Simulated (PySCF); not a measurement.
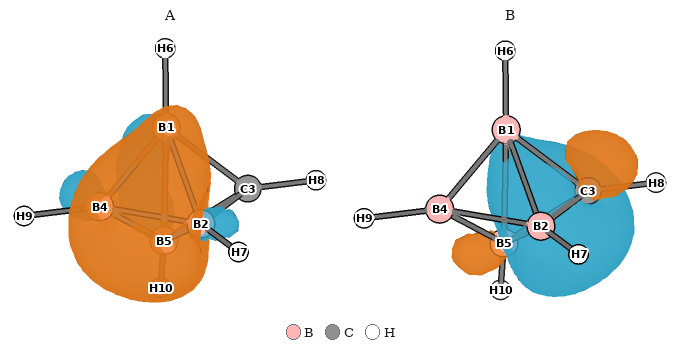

Figure. [closo-1-CB4 (H on C)]- (CH$_{5}$B$_{4}$, charge −1). Pipek–Mezey orbitals, occupied; each surface holds about 80 % of the orbital's density. Energies are diagonal elements of the Fock matrix.

PySCF calculation, PBE0/6-31+G*, gas phase; geometry: GFN2-xTB. No frequency check shows the geometry to be a minimum.

What does each orbital represent in a Lewis picture?

By panel:
- A: multicentre orbital mainly over B2, B4, B5 and B1 (B2 40 %, B4 39 %, B5 10 %; −5.3 eV)
- B: σ bond C3–B5 (C3 52 %, B5 37 %, B2 5 %; −7.1 eV)

How do all the valence pairs divide up?

11 pairs: 8 σ bonds and 3 multicentre orbitals.

Run time: 7.8 s on 1 thread of Arm Neoverse V2 (shared host), peak memory 0.42 GiB.
